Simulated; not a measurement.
# AlFH2O: the cost of one run

Method: RKS PBE0/def2-SVP.

## Step 1: Starting point

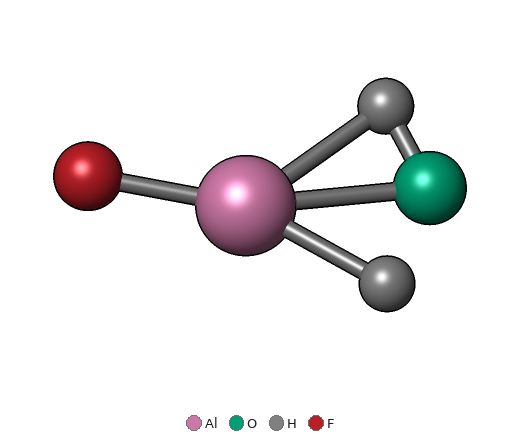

Start, viewed from a chosen angle; aluminium pink, oxygen teal, hydrogen grey, fluorine red.

Structure file:

```xyz
5

Al    0.0000    0.0000    0.0000
O     1.2704    0.0000    1.5187
H     0.3609   -0.2814    1.8559
H     1.7458    0.0000    0.2228
F    -1.4635    0.0000   -0.8450
```

## Step 2: Pulling towards end A

Springs on the bonds that form and break draw the guess towards this end; the thresholds are loose.

The input, input.yaml:

```yaml
crystal:
  periodic: [false, false, false]
  atoms:
    - { symbol: Al, position_ang: [0.0, 0.0, 0.0] }
    - { symbol: O, position_ang: [1.2704, 0.0, 1.5187] }
    - { symbol: H, position_ang: [0.3609, -0.2814, 1.8559] }
    - { symbol: H, position_ang: [1.7458, 0.0, 0.2228] }
    - { symbol: F, position_ang: [-1.4635, 0.0, -0.845] }
basis:
  gaussian: { orbitals: def2-SVP }
hamiltonian:
  xc: pbe0
relax:
  f_tol: 0.15
  max_steps: 25
  restrain:
    - { distance: [1, 3], at: 2.21, k: 30.0 }
    - { distance: [0, 1], at: 1.78, k: 30.0 }
    - { distance: [0, 3], at: 1.56, k: 30.0 }
```

The run is started by

```sh
> dft run input.yaml --threads 1 --pin off --max-ram 2048MiB --backend cpu --events-out ev --progress --plain --runs-dir out
```

What time and memory should one allow on 1 thread of Intel Xeon Platinum 8259CL at 2.50GHz (Skylake/Cascade Lake), shared host?

About 14 s, with a peak of 0.14 GiB.
